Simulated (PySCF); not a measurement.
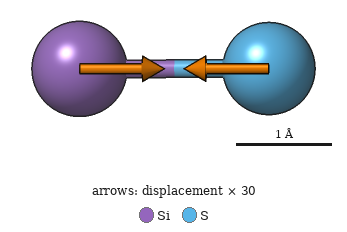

A relaxation of SiS. The starting structure is drawn; orange arrows show the displacements, 30 times their true length. The two geometries are superimposed by the best rigid fit.

A ball-and-stick model, seen face on.

The start comes from GFN2-xTB.

The calculation used PBE0-D3(BJ)/def2-SVP geometry optimisation, gas phase (PySCF). 

Question: What happened in the run?

Answer: The energy falls by 1.27 kcal/mol in 3 geometry steps. Largest force component: 1.7 eV/Å at the start, 0.00082 eV/Å at the end. The largest moves after the best rigid fit, 0.030 Å, are those of Si and S atoms. By element the largest moves are Si 0.030 Å, S 0.030 Å. Some distances before and after: S–Si 2.000 → 1.940 Å.

Cost: the PBE0-D3(BJ)/def2-SVP geometry optimisation behind this (2 atoms in its input) needed 1.3 s (wall time) on one thread (processor not recorded).
